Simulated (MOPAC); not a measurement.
**PM6 run of C2H5AlCl2O (SMILES CC[O][Al]([Cl])[Cl])**

Aim: the vertical ionisation energy of C2H5AlCl2O at PM6, from 2 runs. 

Program for the calculation: MOPAC 23.2.5.

13 further runs of the same task are left out: 2 that didn't finish, 11 set aside as unsound or not needed.

**1. The molecule**

The species is C2H5AlCl2O (11 atoms), meant as a singlet with charge 0. SMILES: `CC[O][Al]([Cl])[Cl]`. Geometry: optimised at PM6. This is one conformer, not always the lowest.

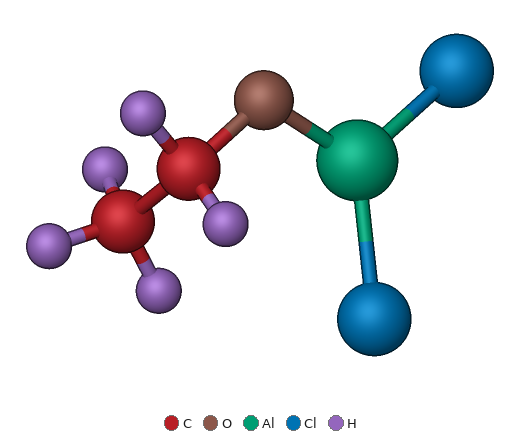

The structure, seen from a chosen angle (carbon red, oxygen brown, aluminium teal, chlorine blue, hydrogen purple).

**2. Vibrational wavenumbers at PM6**

File calc.mop:

```
FORCE THERMO(200,600,200) PM6 AUX(PRECISION=6) T=10M THREADS=1

CC[O][Al]([Cl])[Cl]
C -0.157999 1 -1.201158 1 0.296206 1
C 0.932860 1 -0.146553 1 0.206799 1
O 0.414917 1 1.192776 1 0.417921 1
Al -0.640475 1 1.746521 1 -0.808337 1
Cl -0.883857 1 0.706803 1 -2.590293 1
Cl -1.649827 1 3.519527 1 -0.500602 1
H 0.264288 1 -2.181978 1 0.553001 1
H -0.706632 1 -1.340638 1 -0.644464 1
H -0.887242 1 -0.958284 1 1.081384 1
H 1.643677 1 -0.223445 1 1.057271 1
H 1.503878 1 -0.207811 1 -0.738276 1
```

The run is started by

```console
$ mopac calc.mop
```

calc.out:

```text
MOPAC v23.2.5
PM6 CALCULATION RESULTS

 *  PM6        - The PM6 Hamiltonian to be used
 *  FORCE      - FORCE CALCULATION SPECIFIED
 *  THREADS=1  - MULTI-THREADING NOT USED
 *  AUX        - OUTPUT AUXILIARY INFORMATION
 *  THERMO     - THERMODYNAMIC QUANTITIES TO BE CALCULATED
FORCE THERMO(200,600,200) PM6 AUX(PRECISION=6) T=10M THREADS=1

 CC[O][Al]([Cl])[Cl]
   ATOM   CHEMICAL          X               Y               Z
  NUMBER   SYMBOL      (ANGSTROMS)     (ANGSTROMS)     (ANGSTROMS)

     1       C         -0.15799900  *  -1.20115800  *   0.29620600  *
     2       C          0.93286000  *  -0.14655300  *   0.20679900  *
     3       O          0.41491700  *   1.19277600  *   0.41792100  *
[... 7 lines of this table left out ...]
    11       H          1.50387800  *  -0.20781100  *  -0.73827600  *

          CARTESIAN COORDINATES

    NO.       ATOM           X           Y           Z

     1         C         -0.1580     -1.2012      0.2962
     2         C          0.9329     -0.1466      0.2068
     3         O          0.4149      1.1928      0.4179
[... 7 lines of this table left out ...]
    11         H          1.5039     -0.2078     -0.7383

           Empirical Formula: C2 H5 O Al Cl2  =    11 atoms

      MOLECULAR POINT GROUP   :   C1

      RHF CALCULATION, NO. OF DOUBLY OCCUPIED LEVELS = 18

          HEAT OF FORMATION =    -175.602688 KCALS/MOLE

          CARTESIAN COORDINATE DERIVATIVES

   NUMBER  ATOM         X            Y            Z

     1       C     -0.009629     0.001046     0.002529
     2       C      0.030265    -0.005087    -0.006809
     3       O     -0.004418     0.020288    -0.011872
[... 7 lines of this table left out ...]
    11       H     -0.009065     0.007848    -0.010159

 DIPOLE           X         Y         Z       TOTAL
 POINT-CHG.    -0.787    -2.761     1.282     3.145
 HYBRID        -0.124     0.371    -0.292     0.489
 SUM           -0.911    -2.390     0.990     2.743

          GRADIENT NORM =   0.06899

          MOLECULAR WEIGHT =  142.95

          ROTATIONAL CONSTANTS IN CM(-1)

          A =    0.07879087   B =    0.04133331   C =    0.02948885

           PRINCIPAL MOMENTS OF INERTIA IN UNITS OF 10**(-40)*GRAM-CM**2

          A =      355.2791   B =      677.2444   C =      949.2656

          ORIENTATION OF MOLECULE IN FORCE CALCULATION

    NO.       ATOM         X         Y         Z

     1          C      -1.5101   -1.9460    1.4057
     2          C       0.0098   -1.9460    1.4057
     3          O       0.5550   -0.6008    1.4057
[... 7 lines of this table left out ...]
    11          H       0.4328   -2.5466    0.5790

    FIRST DERIVATIVES WILL BE USED IN THE CALCULATION OF SECOND DERIVATIVES

          ESTIMATED TIME TO COMPLETE CALCULATION =        0.52 SECONDS

    FOR POINT-GROUP C1   THERE ARE   1 UNIQUE SYMMETRY FUNCTIONS.

 STEP:   1 TIME =     0.01 SECS, INTEGRAL =      0.01 TIME LEFT:    599.98
 STEP:   2 TIME =     0.02 SECS, INTEGRAL =      0.03 TIME LEFT:    599.96
 STEP:   3 TIME =     0.02 SECS, INTEGRAL =      0.04 TIME LEFT:    599.95
 STEP:   4 TIME =     0.01 SECS, INTEGRAL =      0.05 TIME LEFT:    599.94
 STEP:   5 TIME =     0.02 SECS, INTEGRAL =      0.07 TIME LEFT:    599.92
 STEP:   6 TIME =     0.01 SECS, INTEGRAL =      0.08 TIME LEFT:    599.91
 STEP:   7 TIME =     0.02 SECS, INTEGRAL =      0.10 TIME LEFT:    599.89
 STEP:   8 TIME =     0.01 SECS, INTEGRAL =      0.11 TIME LEFT:    599.88
 STEP:   9 TIME =     0.01 SECS, INTEGRAL =      0.12 TIME LEFT:    599.87
 STEP:  10 TIME =     0.02 SECS, INTEGRAL =      0.14 TIME LEFT:    599.86
 STEP:  11 TIME =     0.01 SECS, INTEGRAL =      0.15 TIME LEFT:    599.84
 STEP:  12 TIME =     0.02 SECS, INTEGRAL =      0.16 TIME LEFT:    599.83
 STEP:  13 TIME =     0.01 SECS, INTEGRAL =      0.18 TIME LEFT:    599.82
 STEP:  14 TIME =     0.02 SECS, INTEGRAL =      0.19 TIME LEFT:    599.80
 STEP:  15 TIME =     0.01 SECS, INTEGRAL =      0.20 TIME LEFT:    599.79
 STEP:  16 TIME =     0.01 SECS, INTEGRAL =      0.21 TIME LEFT:    599.78
 STEP:  17 TIME =     0.02 SECS, INTEGRAL =      0.23 TIME LEFT:    599.76
 STEP:  18 TIME =     0.01 SECS, INTEGRAL =      0.24 TIME LEFT:    599.75
 STEP:  19 TIME =     0.01 SECS, INTEGRAL =      0.25 TIME LEFT:    599.74
 STEP:  20 TIME =     0.01 SECS, INTEGRAL =      0.27 TIME LEFT:    599.73
 STEP:  21 TIME =     0.01 SECS, INTEGRAL =      0.28 TIME LEFT:    599.71
 STEP:  22 TIME =     0.02 SECS, INTEGRAL =      0.29 TIME LEFT:    599.70
 STEP:  23 TIME =     0.01 SECS, INTEGRAL =      0.30 TIME LEFT:    599.69
 STEP:  24 TIME =     0.02 SECS, INTEGRAL =      0.32 TIME LEFT:    599.67
 STEP:  25 TIME =     0.01 SECS, INTEGRAL =      0.33 TIME LEFT:    599.66
 STEP:  26 TIME =     0.01 SECS, INTEGRAL =      0.34 TIME LEFT:    599.65
 STEP:  27 TIME =     0.02 SECS, INTEGRAL =      0.36 TIME LEFT:    599.63
 STEP:  28 TIME =     0.01 SECS, INTEGRAL =      0.37 TIME LEFT:    599.62
 STEP:  29 TIME =     0.01 SECS, INTEGRAL =      0.38 TIME LEFT:    599.61
 STEP:  30 TIME =     0.01 SECS, INTEGRAL =      0.39 TIME LEFT:    599.60
 STEP:  31 TIME =     0.01 SECS, INTEGRAL =      0.41 TIME LEFT:    599.59
 STEP:  32 TIME =     0.01 SECS, INTEGRAL =      0.42 TIME LEFT:    599.57
 STEP:  33 TIME =     0.01 SECS, INTEGRAL =      0.43 TIME LEFT:    599.56

(To convert to Hartree/Bohr^2, multiply by (10^(-21) x N x a0^2)/(4.184 x 627.51) =  0.0642)

           FORCE MATRIX IN MILLIDYNES/ANGSTROM

                  C  1       C  2       O  3      Al  4      Cl  5      Cl  6
[... 16 lines left out ...]
          HEAT OF FORMATION =    -175.602688 KCALS/MOLE
[... 45 lines left out ...]
           MASS-WEIGHTED COORDINATE ANALYSIS (NORMAL COORDINATES)
[... 45 lines left out ...]
 TRANSITION DIPOLE   0.1716         C  1 -- H  8         +22.0% (982.2%)      9.5%
[... 7 lines left out ...]
 TRANSITION DIPOLE   0.3477         C  1 -- C  2         +19.0% (526.9%)      0.0%
[... 7 lines left out ...]
 TRANSITION DIPOLE   0.1490         C  1 -- H  9         +24.1% (478.6%)     22.7%
[... 7 lines left out ...]
 TRANSITION DIPOLE   1.1270         C  2 -- O  3         +14.2% (207.7%)      1.8%
[... 7 lines left out ...]
 TRANSITION DIPOLE   0.0902         C  1 -- H  9         +27.0% (257.2%)      0.2%
[... 7 lines left out ...]
 TRANSITION DIPOLE   2.3052         C  1 -- H  9         +13.3% ( 98.1%)      2.2%
[... 7 lines left out ...]
 TRANSITION DIPOLE   0.6181         C  2 -- O  3         +15.2% (155.9%)      0.4%
[... 7 lines left out ...]
 TRANSITION DIPOLE   0.4406         C  2 -- O  3         +14.2% (114.1%)      0.9%
[... 7 lines left out ...]
 TRANSITION DIPOLE   1.6855         Al 4 -- Cl 6         +22.1% ( 68.5%)     82.5%
[... 7 lines left out ...]
 TRANSITION DIPOLE   8.1869         Al 4 -- Cl 5         +28.8% ( 83.4%)     86.5%
[... 7 lines left out ...]
 TRANSITION DIPOLE   0.9057         C  2 -- H 11         +22.2% ( 73.6%)      5.4%
[... 7 lines left out ...]
 TRANSITION DIPOLE   1.0188         C  1 -- H  9         +13.9% ( 58.8%)      4.7%
[... 7 lines left out ...]
 TRANSITION DIPOLE   1.4701         C  1 -- H  7         +17.0% ( 57.6%)     17.0%
[... 7 lines left out ...]
 TRANSITION DIPOLE   0.9130         C  2 -- O  3         +16.0% ( 59.8%)     58.7%
[... 7 lines left out ...]
 TRANSITION DIPOLE   1.3795         C  1 -- C  2         +14.8% ( 54.4%)      0.3%
[... 5 lines left out ...]
 VIBRATION         16   16A           ATOM PAIR      ENERGY CONTRIBUTION    RADIAL
 FREQUENCY          1162.27         C  1 -- C  2         +28.5% ( 89.1%)     98.2%
 TRANSITION DIPOLE   1.0827         C  2 -- O  3         +12.9% ( 59.9%)     47.0%
 TRAVEL (Ang.)       0.1321         C  2 -- H 11         +11.8% ( 57.4%)      5.6%
 REDUCED MASS        3.3270         C  2 -- Al 4         +11.1% ( 55.5%)      5.1%
 EFFECTIVE MASS     10.0285         C  2 -- H 10         +10.4% ( 53.9%)     17.3%
 FORCE CONSTANT      2.6480

 VIBRATION         17   17A           ATOM PAIR      ENERGY CONTRIBUTION    RADIAL
 FREQUENCY          1187.45         C  2 -- H 11         +38.1% ( 69.8%)      0.3%
 TRANSITION DIPOLE   0.8724         C  2 -- H 10         +25.2% ( 56.8%)     10.4%
 TRAVEL (Ang.)       0.2825         C  2 -- O  3         +11.6% ( 38.5%)     40.0%
 REDUCED MASS        0.7118         O  3 -- Al 4         +10.1% ( 35.9%)     99.4%
 EFFECTIVE MASS      4.4434
 FORCE CONSTANT      0.5913

 VIBRATION         18   18A           ATOM PAIR      ENERGY CONTRIBUTION    RADIAL
 FREQUENCY          1251.11         C  1 -- H  9         +51.2% ( 61.6%)      0.3%
 TRANSITION DIPOLE   0.5493         C  1 -- H  7         +31.0% ( 47.9%)      3.3%
 TRAVEL (Ang.)       0.3656         C  1 -- H  8         +11.6% ( 29.4%)     27.7%
 REDUCED MASS        0.4033         C  1 -- C  2          +3.9% ( 16.9%)      0.8%
 EFFECTIVE MASS      1.4502
 FORCE CONSTANT      0.3719

 VIBRATION         19   19A           ATOM PAIR      ENERGY CONTRIBUTION    RADIAL
 FREQUENCY          1255.53         C  1 -- H  8         +49.3% ( 62.3%)      0.0%
 TRANSITION DIPOLE   0.5291         C  1 -- H  9         +22.4% ( 42.0%)     10.6%
 TRAVEL (Ang.)       0.3688         C  1 -- H  7         +19.9% ( 39.6%)      4.4%
 REDUCED MASS        0.3949         C  1 -- C  2          +5.7% ( 21.2%)     44.8%
 EFFECTIVE MASS      1.6286
 FORCE CONSTANT      0.3668

 VIBRATION         20   20A           ATOM PAIR      ENERGY CONTRIBUTION    RADIAL
 FREQUENCY          1283.66         C  2 -- H 10         +37.9% ( 64.8%)      2.2%
 TRANSITION DIPOLE   0.2284         C  2 -- H 11         +36.3% ( 63.4%)      1.5%
 TRAVEL (Ang.)       0.3053         C  1 -- C  2          +8.3% ( 30.4%)     98.6%
 REDUCED MASS        0.5637         C  2 -- O  3          +7.7% ( 29.2%)      3.2%
 EFFECTIVE MASS      2.3192
 FORCE CONSTANT      0.5473

 VIBRATION         21   21A           ATOM PAIR      ENERGY CONTRIBUTION    RADIAL
 FREQUENCY          1319.48         C  2 -- H 10         +38.5% ( 64.4%)      0.0%
 TRANSITION DIPOLE   0.3704         C  2 -- H 11         +36.3% ( 62.5%)      0.1%
 TRAVEL (Ang.)       0.3319         C  1 -- C  2          +6.5% ( 26.5%)     46.9%
 REDUCED MASS        0.4638         C  2 -- O  3          +4.9% ( 22.9%)     23.5%
 EFFECTIVE MASS      2.5600
 FORCE CONSTANT      0.4758

 VIBRATION         22   22A           ATOM PAIR      ENERGY CONTRIBUTION    RADIAL
 FREQUENCY          1341.48         C  1 -- H  8         +35.0% ( 60.9%)      1.9%
 TRANSITION DIPOLE   0.7437         C  1 -- H  7         +28.7% ( 55.2%)      1.8%
 TRAVEL (Ang.)       0.3150         C  1 -- H  9         +23.9% ( 50.4%)      1.4%
 REDUCED MASS        0.5067         C  1 -- C  2          +7.4% ( 28.0%)     97.3%
 EFFECTIVE MASS      2.2943
 FORCE CONSTANT      0.5372

 VIBRATION         23   23A           ATOM PAIR      ENERGY CONTRIBUTION    RADIAL
 FREQUENCY          2651.50         C  2 -- H 11         +52.5% ( 75.4%)     98.7%
 TRANSITION DIPOLE   0.2429         C  2 -- H 10         +36.7% ( 63.0%)     97.3%
 TRAVEL (Ang.)       0.2404         C  1 -- H  8          +5.1% ( 23.4%)     99.4%
 REDUCED MASS        0.4400         C  1 -- H  9          +2.3% ( 15.8%)     94.1%
 EFFECTIVE MASS      1.4510
 FORCE CONSTANT      1.8224

 VIBRATION         24   24A           ATOM PAIR      ENERGY CONTRIBUTION    RADIAL
 FREQUENCY          2686.24         C  1 -- H  7         +55.9% ( 77.0%)     99.1%
 TRANSITION DIPOLE   0.6830         C  1 -- H  8         +30.4% ( 56.8%)     93.6%
 TRAVEL (Ang.)       0.2424         C  1 -- H  9          +7.9% ( 28.9%)     69.0%
 REDUCED MASS        0.4271         C  2 -- H 11          +4.8% ( 22.5%)     99.9%
 EFFECTIVE MASS      1.4473
 FORCE CONSTANT      1.8159

 VIBRATION         25   25A           ATOM PAIR      ENERGY CONTRIBUTION    RADIAL
 FREQUENCY          2693.96         C  1 -- H  9         +55.9% ( 77.0%)     99.0%
 TRANSITION DIPOLE   0.7638         C  1 -- H  8         +32.9% ( 59.1%)     95.1%
 TRAVEL (Ang.)       0.2376         C  1 -- H  7          +4.3% ( 21.3%)     52.0%
 REDUCED MASS        0.4433         C  2 -- H 10          +3.6% ( 19.6%)     98.3%
 EFFECTIVE MASS      1.4748
 FORCE CONSTANT      1.8957

 VIBRATION         26   26A           ATOM PAIR      ENERGY CONTRIBUTION    RADIAL
 FREQUENCY          2718.52         C  2 -- H 10         +57.8% ( 75.2%)     97.5%
 TRANSITION DIPOLE   0.4556         C  2 -- H 11         +36.9% ( 60.0%)     95.0%
 TRAVEL (Ang.)       0.2303         C  1 -- H  7          +3.4% ( 18.2%)     98.7%
 REDUCED MASS        0.4678         C  2 -- Al 4          +0.5% (  6.9%)     45.9%
 EFFECTIVE MASS      1.2352
 FORCE CONSTANT      2.0371

 VIBRATION         27   27A           ATOM PAIR      ENERGY CONTRIBUTION    RADIAL
 FREQUENCY          2788.15         C  1 -- H  7         +35.8% ( 57.6%)     96.0%
 TRANSITION DIPOLE   0.4584         C  1 -- H  9         +33.0% ( 55.3%)     95.3%
 TRAVEL (Ang.)       0.2728         C  1 -- H  8         +30.5% ( 53.2%)     95.2%
 REDUCED MASS        0.3250         C  1 -- C  2          +0.3% (  5.1%)     98.3%
 EFFECTIVE MASS      1.1483
 FORCE CONSTANT      1.4887

      SYMMETRY NUMBER FOR POINT-GROUP C1  =  1

          SYSTEM IS A GROUND STATE

 CC[O][Al]([Cl])[Cl]

          MOLECULE IS NOT LINEAR

          THERE ARE 27 GENUINE VIBRATIONS IN THIS SYSTEM
          THIS THERMODYNAMICS CALCULATION IS LIMITED TO
          MOLECULES WHICH HAVE NO INTERNAL ROTATIONS

                    CALCULATED THERMODYNAMIC PROPERTIES
                                          *
   TEMP. (K)   PARTITION FUNCTION   H.O.F.    ENTHALPY  HEAT CAPACITY ENTROPY
                                   KCAL/MOL   CAL/MOLE    CAL/K/MOL  CAL/K/MOL

 298.00  VIB.     0.2630D+03                  3339.2861    19.6238    22.2787
         ROT.     0.5391D+06                   888.2803     2.9808    29.2073
         INT.     0.1418D+09                  4227.5664    22.6046    51.4861
[... 19 lines of this table left out ...]
         TOT.                     -165.151   16159.7471    40.5642   115.9529

   *: NOTE: HEATS OF FORMATION ARE RELATIVE TO THE
            ELEMENTS IN THEIR STANDARD STATE AT 298K
              (=  Standard Enthalpy of Formation).

            Hvib:  Zero-point energy is not included.
                   frequencies of less than zero cm-1 are not included.
            Hrot = (3/2)RT
            Htra = (3/2)RT + pV = (5/2)RT

            Heat capacity is Cp, not Cv

           FORCE CONSTANT IN CARTESIAN COORDINATES (Millidynes/A)

    ATOM   CHEMICAL       X               Y               Z
   NUMBER   SYMBOL  FORCE CONSTANT  FORCE CONSTANT  FORCE CONSTANT

      1       C        7.295869        6.368338        6.332988
      2       C        7.172531        6.441064        6.603913
      3       O        1.615420        5.734955        5.030763
[... 7 lines of this table left out ...]
     11       H        1.246083        1.802289        2.457107

 *                    *
 * JOB ENDED NORMALLY *
 *                    *

 TOTAL JOB TIME:             0.46 SECONDS

 == MOPAC DONE ==
```

Run time: 0.5 s. Hardware: 1 thread of Arm Neoverse V1, shared host.

[end of part 1 of 2]
